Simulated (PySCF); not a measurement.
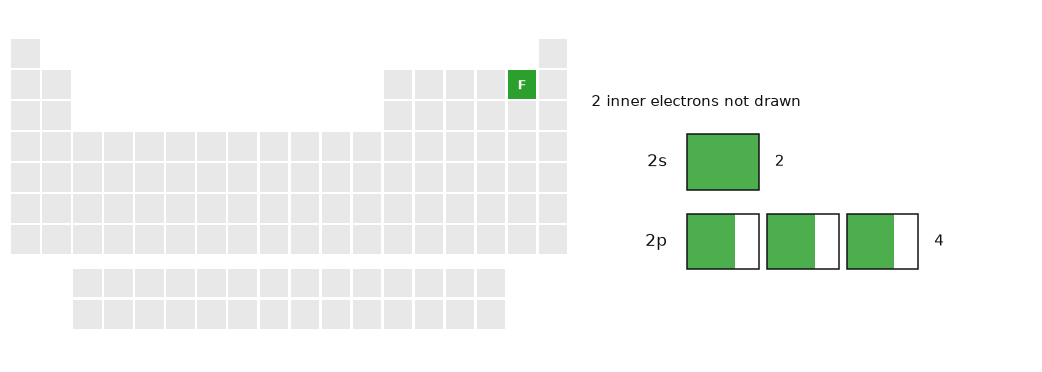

Figure 1. Left, the place of fluorine in the periodic table; right, the outer shells of the nominal configuration: a box for each of the 2l + 1 orbitals, shaded by the share of the shell that is filled, with the electron count at the right.

## F⁺: atomic calculation

- system: F⁺, configuration 1s2 2s2 2p4, multiplicity 3.
- method: unrestricted r2SCAN, def2-SVP, non-relativistic, point nucleus (PySCF)

### Input file
```python
from pyscf import gto, scf, dft, mp, cc
import basis_set_exchange as bse
mol = gto.M(atom="F 0 0 0", charge=1, spin=2, symmetry="D2h",
            basis=gto.basis.parse(bse.get_basis("def2-SVP", elements=["F"], fmt="nwchem", header=False)))
mf = dft.UKS(mol, xc="R2SCAN")
mf.irrep_nelec = {'Ag': (2, 2), 'B1u': (1, 0), 'B2u': (1, 1), 'B3u': (1, 0)}
mf.kernel()
```

The script is an equivalent of what the driver set up; the driver computed the properties (radii, ⟨L²⟩, response) afterwards. It also set what the script leaves out: max_cycle = 50, level_shift = 2.0, guess = atom. It held the occupations shell by shell, which the script's counts by irreducible representation don't always enforce.

Hardware: 1 thread of Arm Neoverse V1, 23 GiB of memory available, shared host.

Launched within a batch (the task file carries these settings):
```bash
OMP_NUM_THREADS=1 python <driver script> TASK.json OUT
```

### Output (extracts)
```
damping factor = 0
level_shift factor = 2.0
DIIS = <class 'pyscf.scf.diis.CDIIS'>
diis_start_cycle = 1
diis_space = 10
diis_damp = 0
SCF conv_tol = 1e-09
SCF conv_tol_grad = None
number electrons alpha = 5  beta = 3
irrep_nelec {'Ag': (2, 2), 'B1g': (0, 0), 'B2g': (0, 0), 'B3g': (0, 0), 'B1u': (1, 0), 'B2u': (1, 1), 'B3u': (1, 0)}
XC functionals = R2SCAN
    J. W. Furness, A. D. Kaplan, J. Ning, J. P. Perdew, and J. Sun.,  J. Phys. Chem. Lett. 11, 8208-8215 (2020)
    J. W. Furness, A. D. Kaplan, J. Ning, J. P. Perdew, and J. Sun.,  J. Phys. Chem. Lett. 11, 9248-9248 (2020)
    J. W. Furness, A. D. Kaplan, J. Ning, J. P. Perdew, and J. Sun.,  J. Phys. Chem. Lett. 11, 8208-8215 (2020)
    J. W. Furness, A. D. Kaplan, J. Ning, J. P. Perdew, and J. Sun.,  J. Phys. Chem. Lett. 11, 9248-9248 (2020)
alpha HOMO (B2u) = -0.0944569644341959  LUMO (Ag) = 2.9941559719955

WARN: HOMO -0.0944569644341959 >= LUMO -0.0944569644341968

cycle= 1 E= -98.8525124880861  delta_E= 0.694  |g|= 0.544  |ddm|= 0.841
alpha HOMO (B2u) = -1.24998625754074  LUMO (Ag) = 2.32775910102063
  HOMO = -1.18535040644  LUMO = 0.907098423757  gap/eV = 56.93843
cycle= 2 E= -98.9485424057456  delta_E= -0.096  |g|= 0.145  |ddm|= 0.269
alpha HOMO (B2u) = -1.06901559321358  LUMO (Ag) = 2.45319203287492
  HOMO = -1.00187165883  LUMO = 1.10900373698  gap/eV = 57.43985
cycle= 3 E= -98.954627150651  delta_E= -0.00608  |g|= 0.0778  |ddm|= 0.0503
alpha HOMO (B2u) = -1.06790994906743  LUMO (Ag) = 2.45688710895666
  HOMO = -0.999977142914  LUMO = 1.11346991892  gap/eV = 57.50982
cycle= 4 E= -98.9564828865354  delta_E= -0.00186  |g|= 0.0426  |ddm|= 0.0292
alpha HOMO (B2u) = -1.06867881667307  LUMO (Ag) = 2.45816960133878
  HOMO = -0.999520882766  LUMO = 1.11404097427  gap/eV = 57.51295
cycle= 5 E= -98.9570588607283  delta_E= -0.000576  |g|= 0.0229  |ddm|= 0.0169
alpha HOMO (B2u) = -1.06872649241139  LUMO (Ag) = 2.45854234942402
  HOMO = -0.998977412634  LUMO = 1.11413847425  gap/eV = 57.50081
cycle= 6 E= -98.9572249549195  delta_E= -0.000166  |g|= 0.0123  |ddm|= 0.00904
alpha HOMO (B2u) = -1.06868989882695  LUMO (Ag) = 2.45855343289908
  HOMO = -0.998960093684  LUMO = 1.11414991659  gap/eV = 57.50065
cycle= 7 E= -98.95727282487  delta_E= -4.79e-05  |g|= 0.00669  |ddm|= 0.00475
alpha HOMO (B2u) = -1.06868396725338  LUMO (Ag) = 2.45856365730936
  HOMO = -0.998964075464  LUMO = 1.11414782109  gap/eV = 57.50070
cycle= 8 E= -98.957286838887  delta_E= -1.4e-05  |g|= 0.00364  |ddm|= 0.00253
alpha HOMO (B2u) = -1.06868943077705  LUMO (Ag) = 2.45856575587382
  HOMO = -0.998963214227  LUMO = 1.11414698393  gap/eV = 57.50066
cycle= 9 E= -98.957290954404  delta_E= -4.12e-06  |g|= 0.00197  |ddm|= 0.00136
alpha HOMO (B2u) = -1.06868961626051  LUMO (Ag) = 2.45856542156173
  HOMO = -0.998961622134  LUMO = 1.11414785286  gap/eV = 57.50064
cycle= 10 E= -98.9572921616271  delta_E= -1.21e-06  |g|= 0.00107  |ddm|= 0.000728
alpha HOMO (B2u) = -1.06868992413686  LUMO (Ag) = 2.45856555670227
  HOMO = -0.998961602129  LUMO = 1.11414779317  gap/eV = 57.50064
cycle= 11 E= -98.9572925165902  delta_E= -3.55e-07  |g|= 0.000583  |ddm|= 0.000392
alpha HOMO (B2u) = -1.06868990082776  LUMO (Ag) = 2.45856555423223
  HOMO = -0.99896156823  LUMO = 1.11414782974  gap/eV = 57.50064
cycle= 12 E= -98.9572926210135  delta_E= -1.04e-07  |g|= 0.000317  |ddm|= 0.000211
alpha HOMO (B2u) = -1.06868993116308  LUMO (Ag) = 2.45856559754055
  HOMO = -0.998961583701  LUMO = 1.11414780382  gap/eV = 57.50064
cycle= 13 E= -98.9572926517637  delta_E= -3.08e-08  |g|= 0.000172  |ddm|= 0.000114
alpha HOMO (B2u) = -1.06868992943811  LUMO (Ag) = 2.45856560460161
  HOMO = -0.998961589137  LUMO = 1.11414779786  gap/eV = 57.50064
cycle= 14 E= -98.9572926608212  delta_E= -9.06e-09  |g|= 9.37e-05  |ddm|= 6.15e-05
alpha HOMO (B2u) = -1.0686899248611  LUMO (Ag) = 2.45856561389466
  HOMO = -0.998961604069  LUMO = 1.11414778574  gap/eV = 57.50064
cycle= 15 E= -98.9572926634902  delta_E= -2.67e-09  |g|= 5.09e-05  |ddm|= 3.33e-05
alpha HOMO (B2u) = -1.06868992660251  LUMO (Ag) = 2.45856561596176
  HOMO = -0.998961603549  LUMO = 1.11414778527  gap/eV = 57.50064
cycle= 16 E= -98.9572926642769  delta_E= -7.87e-10  |g|= 2.77e-05  |ddm|= 1.8e-05
converged SCF energy = -98.9572926642769  <S^2> = 2.0027619  2S+1 = 3.0018407
```

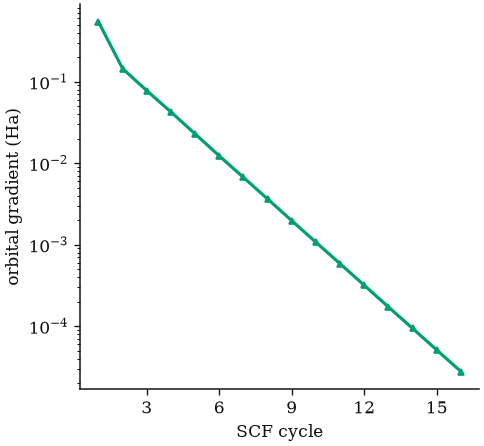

Figure 2. Convergence: orbital gradient against the SCF cycle. The residual falls at every step. It goes from 0.54 to 2.8×10⁻⁵ in 16 steps.

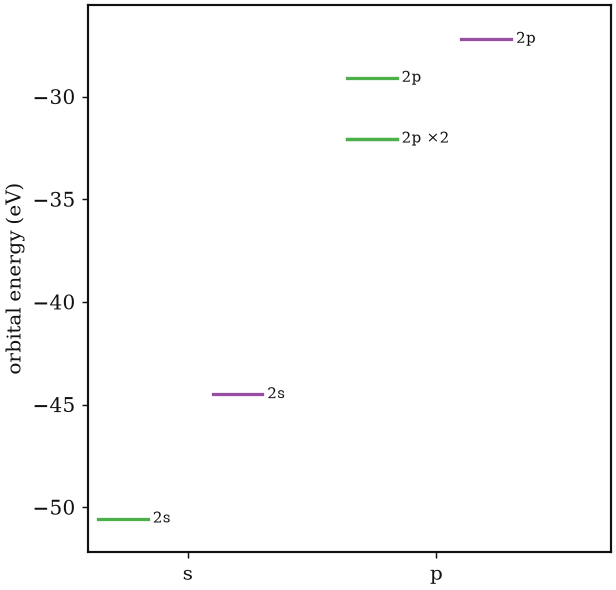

Figure 3. Orbital energies of the mean field, from the top down to −50.6 eV, by angular momentum, α spin at the left of each column and β at the right; ×n counts the orbitals under one label. The highest filled orbital is 2p β at −27.2 eV, the lowest empty one p β at 30.3 eV.

### Summary

- outcome: converged
- total energy: −98.957293 hartree
- kinetic energy: 98.685681 hartree
- ⟨S²⟩: 2.003
- ⟨L²⟩: 2.00
- SCF iterations: 16

### Remarks

To bear in mind: level shift left on, which raises the virtual orbital energies.

Cost: the PySCF run behind this took 0.34 s (wall time) on one thread of Arm Neoverse V1. The machine was shared with other jobs, which can slow a run.
